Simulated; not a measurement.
## Geometry relaxation of CHF2

CHF2, multiplicity 2, computed with r2SCAN/def2-SVP, UKS.

Figures and captions count atoms from 1; the log counts them from 0 in places.

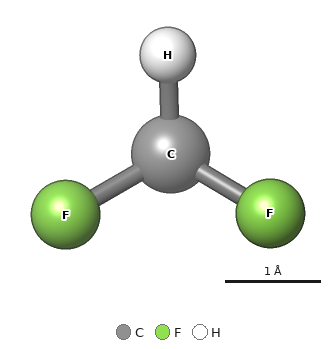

The structure as given in the input (ball-and-stick view, seen on its broad side).

### Input file
```yaml
basis:
  gaussian:
    orbitals: def2-SVP
crystal:
  periodic: [false, false, false]
  atoms:
    - {symbol: C, position_ang: [0.019500, 0.056360, 0.006820]}
    - {symbol: F, position_ang: [1.047350, -0.773770, -0.157470]}
    - {symbol: F, position_ang: [-0.772570, -0.035090, -1.059420]}
    - {symbol: H, position_ang: [0.374370, 1.082210, 0.130870]}
magnetization:
  spin_polarized: true
  initial_magnetization: 1
relax: {}
hamiltonian:
  xc: r2scan
```

Machine: 1 thread of Arm Neoverse V1, 24 GiB of memory available, shared host.

Launched with:
```bash
dft run in.yaml --threads 1 --pin off --max-ram 3480MiB --events-out events.jsonl --progress --plain --runs-dir runs
```

### What the program printed
```
The last accepted step is kept in runs//last_step.txt (removed where the run ends without a failure and the disk answers)
Functional definition: r2SCAN
  name "r2SCAN"
  parameter k0 = 0.174
  parameter k1 = 0.065
  parameter a1 = 4.9479
  exchange = r2scan_x(k0 = k0, k1 = k1, a1 = a1)
  correlation = r2scan_c
512 factors; their error is unknown
mean field evaluation 1: about -6476.2039 eV, gradient 1.5e1 eV
mean field evaluation 2: about -6476.2792 eV, gradient 1.6e1 eV
mean field evaluation 4: about -6476.9766 eV, gradient 7.4e-1 eV
mean field evaluation 8: about -6476.9475 eV, gradient 1.2e-2 eV
mean field -6476.94752684 eV, -238.0234313786 hartree, gradient 5.9e-5 eV, S^2 0.752595; 0 other end points of the search recorded, 0 dependent functions left out
the calculation of the forces begins
reference -6476.94753145 eV, -238.0234315480 hartree; 13, 12 occupied and 34, 35 virtual orbitals, 512 factors
relax step   1: F+E_penalty+E_count = -6476.94752684 eV  Δ(F+E_penalty+E_count) = +0.000e0 eV  max|allowed force component| = 1.235e0 eV/Å  Δτ_max = 0.0000 Å  (26 SCF iters, accepted)
these checks for a lower state are left out or cut short: starts, cluster_reference, orbital_swaps, neighbouring_geometries, increment
512 factors; their error is unknown
mean field evaluation 16: about -6477.0377 eV, gradient 8.5e-2 eV
mean field -6477.00538385 eV, -238.0255575844 hartree, gradient 2.0e-5 eV, S^2 0.752925; 0 other end points of the search recorded, 0 dependent functions left out
the calculation of the forces begins
reference -6477.00538847 eV, -238.0255577543 hartree; 13, 12 occupied and 34, 35 virtual orbitals, 512 factors
relax step   2: F+E_penalty+E_count = -6477.00538385 eV  Δ(F+E_penalty+E_count) = -5.786e-2 eV  max|allowed force component| = 2.570e-1 eV/Å  Δτ_max = 0.0558 Å  (29 SCF iters, accepted)
these checks for a lower state are left out or cut short: starts, cluster_reference, orbital_swaps, neighbouring_geometries, increment
512 factors; their error is unknown
mean field -6477.00691858 eV, -238.0256139849 hartree, gradient 1.4e-5 eV, S^2 0.752924; 0 other end points of the search recorded, 0 dependent functions left out
the calculation of the forces begins
reference -6477.00692320 eV, -238.0256141548 hartree; 13, 12 occupied and 34, 35 virtual orbitals, 512 factors
relax step   3: F+E_penalty+E_count = -6477.00691858 eV  Δ(F+E_penalty+E_count) = -1.535e-3 eV  max|allowed force component| = 1.253e-1 eV/Å  Δτ_max = 0.0027 Å  (33 SCF iters, accepted)
these checks for a lower state are left out or cut short: starts, cluster_reference, orbital_swaps, neighbouring_geometries, increment
512 factors; their error is unknown
mean field evaluation 32: about -6477.0074 eV, gradient 2.2e-5 eV
mean field -6477.00736564 eV, -238.0256304141 hartree, gradient 1.3e-5 eV, S^2 0.752920; 0 other end points of the search recorded, 0 dependent functions left out
the calculation of the forces begins
reference -6477.00737027 eV, -238.0256305841 hartree; 13, 12 occupied and 34, 35 virtual orbitals, 512 factors
relax step   4: F+E_penalty+E_count = -6477.00736564 eV  Δ(F+E_penalty+E_count) = -4.471e-4 eV  max|allowed force component| = 4.782e-3 eV/Å  Δτ_max = 0.0021 Å  (32 SCF iters, accepted)
```

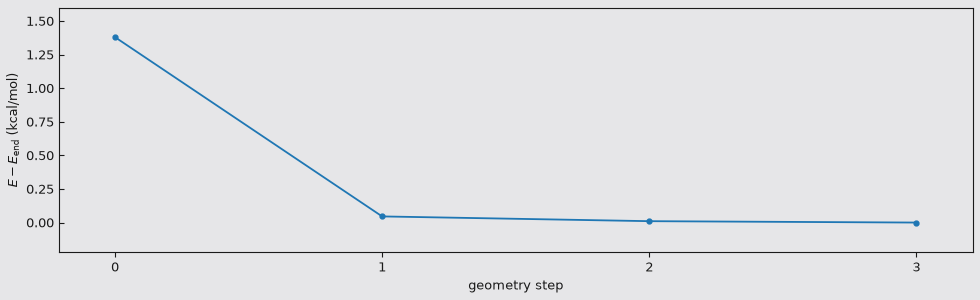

Progress of the relaxation, step by step (the first geometry is step 0 here and step 1 in the log).

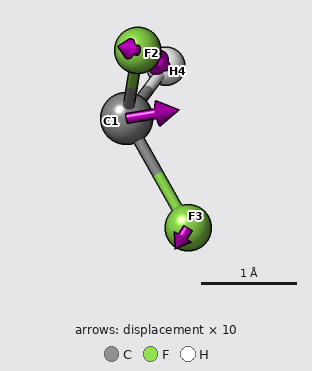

The starting structure with the displacements as pink arrows, magnified 10 times (ball-and-stick view, seen at an oblique angle). The two geometries are laid on each other by the best rigid fit. Over 3 geometry steps the energy falls by 1.38 kcal/mol. The largest force component goes from 1.2 to 0.0048 eV/Å. C1 moves most after the best rigid fit: 0.059 Å. By element the largest moves are C 0.059 Å, H 0.038 Å, F 0.027 Å. Among the contacts that change: C1–H4 1.093 → 1.102 Å, C1–F2 1.331 → 1.326 Å. Among the angles that change: F2–C1–H4 110.4° → 114.1°, F2–C1–F3 108.5° → 111.6°. (Atoms are counted from 1 in the order of the input.)

```
512 factors; their error is unknown
mean field -6477.00736564 eV, -238.0256304141 hartree, gradient 1.3e-5 eV, S^2 0.752920; 1 other end points of the search recorded, 0 dependent functions left out
the calculation of the forces begins
reference -6477.00737027 eV, -238.0256305841 hartree; 13, 12 occupied and 34, 35 virtual orbitals, 512 factors
Total energy: -6477.00737027 eV, -238.0256305841 hartree
Atom 0 at     0.048900     0.068506    -0.042574 Å, force    -0.001683    -0.004782    -0.000577 eV/Å
Atom 1 at     1.049500    -0.795789    -0.141547 Å, force     0.001238    -0.000201     0.000557 eV/Å
Atom 2 at    -0.797337    -0.046195    -1.056839 Å, force    -0.001015     0.000711    -0.000551 eV/Å
Atom 3 at     0.367587     1.103188     0.161760 Å, force     0.001461     0.004271     0.000570 eV/Å
Dipole moment:     0.049876     0.244427     0.099542 e Å
```

### Trajectory as extended XYZ (Å, eV, eV/Å), 4 frames, from step=1 to step=4
```
4
Properties=species:S:1:pos:R:3:forces:R:3 step=1 energy=-6476.94753
C     0.0195    0.0564    0.0068    0.5318  -0.1970  -1.2353
F     1.0474   -0.7738   -0.1575   -0.0528  -0.1990   0.4408
F    -0.7726   -0.0351   -1.0594   -0.4022  -0.0573   0.2677
H     0.3744    1.0822    0.1309   -0.0769   0.4534   0.5268
4
Properties=species:S:1:pos:R:3:forces:R:3 step=2 energy=-6477.00538
C     0.0480    0.0706   -0.0390    0.0516  -0.1861  -0.2570
F     1.0508   -0.7995   -0.1436   -0.1787   0.1985   0.0602
F    -0.7986   -0.0489   -1.0602    0.1468   0.0665   0.2216
H     0.3685    1.1076    0.1636   -0.0197  -0.0789  -0.0248
4
Properties=species:S:1:pos:R:3:forces:R:3 step=3 energy=-6477.00692
C     0.0486    0.0696   -0.0410    0.0196  -0.1045  -0.1253
F     1.0502   -0.7976   -0.1424   -0.0865   0.0968   0.0285
F    -0.7980   -0.0474   -1.0584    0.0719   0.0325   0.1071
H     0.3679    1.1051    0.1626   -0.0049  -0.0248  -0.0103
4
Properties=species:S:1:pos:R:3:forces:R:3 step=4 energy=-6477.00737
C     0.0489    0.0685   -0.0426   -0.0017  -0.0048  -0.0006
F     1.0495   -0.7958   -0.1415    0.0012  -0.0002   0.0006
F    -0.7973   -0.0462   -1.0568   -0.0010   0.0007  -0.0006
H     0.3676    1.1032    0.1618    0.0015   0.0043   0.0006
```

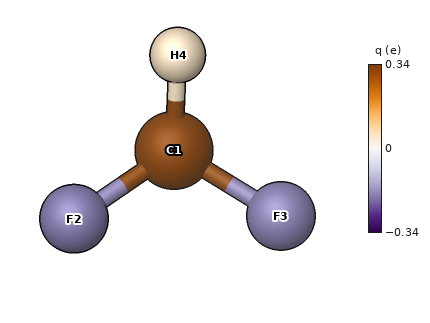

Mulliken charges, as the colour of each atom (ball-and-stick view, seen on its broad side; atoms are numbered from 1 in the order of the input). By element: C +0.33, F −0.19 and H +0.05 e.

### Summary

```tsv
quantity	value
outcome	converged
total energy	−238.025631 hartree
basis functions	47
largest force	0.005 eV/Å
⟨S²⟩	0.753
SCF solution under orbital rotations	stable
dipole moment	1.29 D
wall time	11 s
peak memory	0.14 GiB
```
